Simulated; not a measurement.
SiNH₆OF: several calculations on one system

**1. Relaxation**

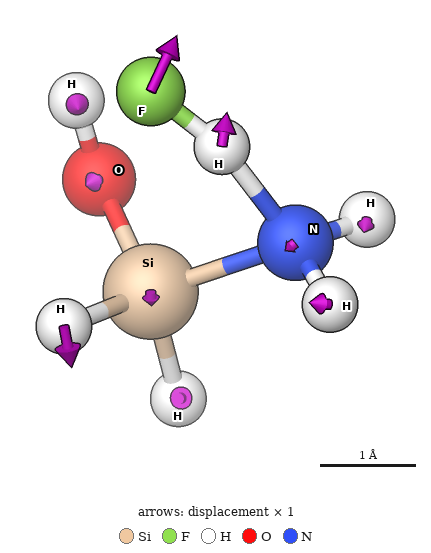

This is a relaxation of SiNH₆OF (started from a transition state, displaced along its imaginary mode). The starting structure is drawn; purple arrows show the displacements, at their true length. The two geometries are superimposed by the best rigid fit.

A ball-and-stick model, seen at a tilt.

Theory: RKS PBE0-D4/def2-TZVP.

Input file:
```yaml
crystal:
  periodic: [false, false, false]
  atoms:
    - {symbol: Si, position_ang: [-0.715951, -0.008878, 0.516242]}
    - {symbol: F, position_ang: [1.652805, -0.900780, -0.009962]}
    - {symbol: H, position_ang: [-0.846996, -1.483386, 0.698549]}
    - {symbol: H, position_ang: [-1.996593, 0.668797, 0.575323]}
    - {symbol: O, position_ang: [0.234029, 0.757438, 1.608080]}
    - {symbol: H, position_ang: [1.046465, -0.455810, -0.617655]}
    - {symbol: N, position_ang: [-0.042360, 0.183230, -1.142319]}
    - {symbol: H, position_ang: [1.134522, 0.418288, 1.687964]}
    - {symbol: H, position_ang: [-0.536308, -0.322956, -1.869854]}
    - {symbol: H, position_ang: [0.070287, 1.144060, -1.446467]}
basis:
  gaussian: {orbitals: def2-TZVP}
hamiltonian: {xc: pbe0, dispersion: d4}
relax: {f_tol: 0.005, max_steps: 200}
```

**Which element moves most?**

Fluorine: up to 0.67 Å, against 0.49 Å for hydrogen.

**Describe the change and its energy.**

The energy falls by 0.407 eV in 11 accepted moves (12 points after the start). Largest force component: 1.9 eV/Å at the start, 0.0022 eV/Å at the end. The line search rejected the trial step at point 5 of the run, counted from 0. The largest move after the best rigid fit is that of F2, 0.67 Å. Largest moves by element: F 0.67 Å, H 0.49 Å, O 0.24 Å, Si 0.18 Å, N 0.15 Å. Among the contacts that change: Si1–F2 2.585 → 3.218 Å, Si1–H6 2.143 → 2.583 Å, H6–N7 1.367 → 1.655 Å, Si1–N7 1.800 → 1.759 Å. Bond angles that change, for instance: H4–Si1–N7 108.5° → 113.2°, O5–Si1–N7 110.3° → 108.3°. Among other motions, groups turn about Si1–N7 by about 20°. The run took about 90 core-seconds on a shared host.

**2. Relaxation**

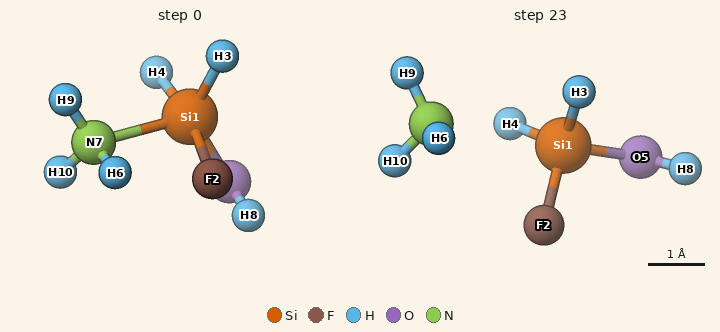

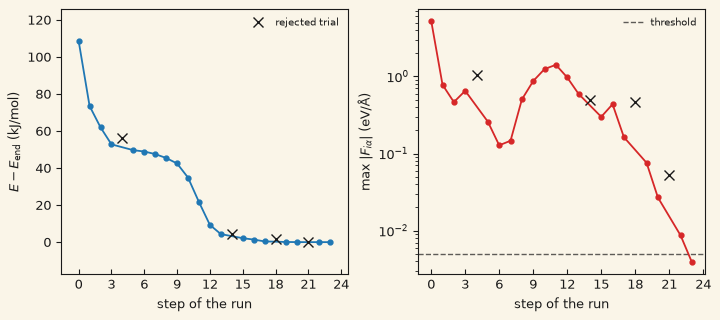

First and last geometry of a relaxation of SiNH₆OF (started from a transition state, displaced along its imaginary mode), with the history of the run. Style: ball-and-stick. Shown at a tilt.

The calculation used an electronic-structure code, RKS PBE0-D4/def2-TZVP. Settings: force threshold 0.005 eV/Å; at most 200 steps.

Did the run converge, and what did it change?

It converged. After 19 accepted moves (23 points after the start) the energy has fallen by 108.6 kJ/mol. Largest force component: 5.3 eV/Å at the start, 0.0039 eV/Å at the end. The line search rejected the trial steps at points 4, 14, 18, 21 of the run, counted from 0. H8 moves most after the best rigid fit: 1.65 Å. Largest moves by element: H 1.65 Å, F 1.38 Å, O 1.03 Å, N 0.63 Å, Si 0.60 Å. Some distances before and after: Si1–H6 2.164 → 3.166 Å, Si1–N7 1.928 → 2.714 Å, Si1–F2 1.868 → 1.606 Å, H6–N7 0.925 → 1.013 Å. Bonds break, among them: Si1–N7 (1.93 → 2.71 Å). Among the angles between lasting bonds that change: F2–Si1–H4 169.1° → 112.5°, F2–Si1–H3 85.9° → 109.1°, H3–Si1–O5 131.0° → 107.9°.

**3. Reaction**

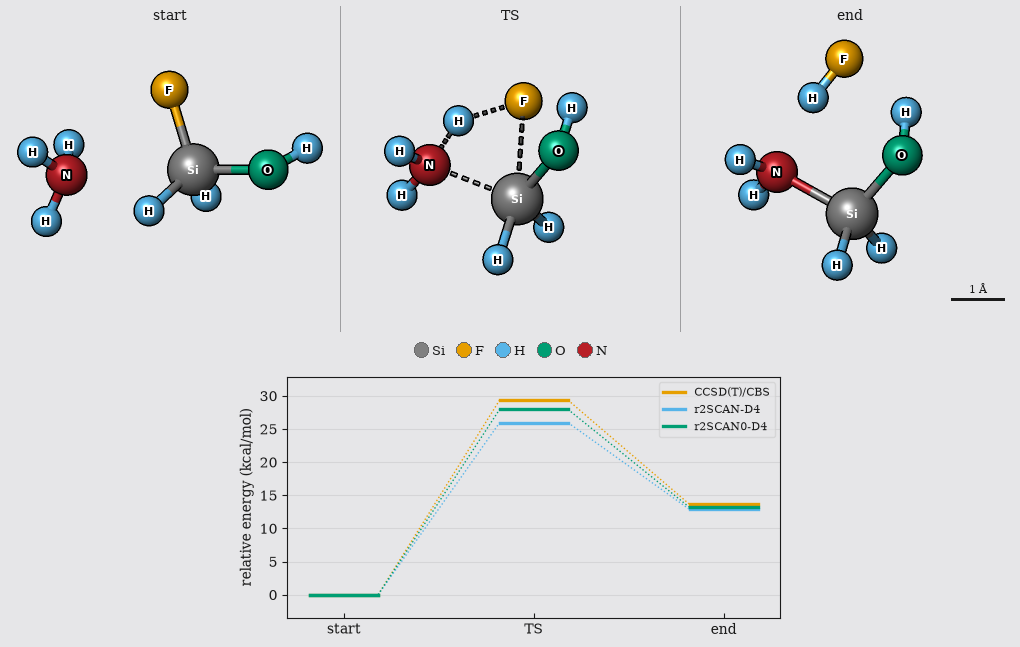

A reaction step of SiNH₆OF, with its energy diagram. Style: ball-and-stick. Shown at a tilt. Dashed sticks mark bonds that form or break.

Stationary points at PBE0-D4/def2-TZVP, single-point energies with CCSD(T)/CBS, r2SCAN-D4, r2SCAN0-D4 (def2-TZVPP where no basis is named). The energies are electronic, without zero-point or thermal terms, and both ends are the minima reached downhill from the saddle, with any fragments still in contact. CCSD(T)/CBS stands for a frozen-core estimate: MP2 correlation extrapolated from def2-TZVPP and def2-QZVPP, CCSD(T) minus MP2 from the smaller set.

Question: What happens, and what does it cost?

Answer: Counted by bonded pieces, the start holds NH₃ + SiH₃OF and the end holds HF + SiH₅NO. From the start over the saddle to the end, bonds form: N–Si (2.71 → 1.86 → 1.76 Å), F–H (2.92 → 1.33 → 0.97 Å). Bonds break: F–Si (1.61 → 2.22 → 3.22 Å), H–N (1.01 → 1.13 → 1.65 Å). The saddle has one imaginary mode, 443i cm⁻¹. With CCSD(T)/CBS the barrier is 29.4 kcal/mol from the start and 15.7 kcal/mol from the end, and the end lies 13.6 kcal/mol above the start.

```tsv
level	barrier from the start (kcal/mol)	barrier from the end (kcal/mol)	the end less the start (kcal/mol)
CCSD(T)/CBS	29.4	15.7	13.6
r2SCAN-D4	26.0	13.1	12.9
r2SCAN0-D4	28.0	14.8	13.2
```

Against CCSD(T)/CBS, r2SCAN0-D4 comes closest on the barrier from the start (−1.4 kcal/mol) and r2SCAN-D4 misses most (−3.4 kcal/mol).

Limits of the set-up: the start holds two separate molecules, 2.7 Å apart at their closest, whose relative position is a soft coordinate.
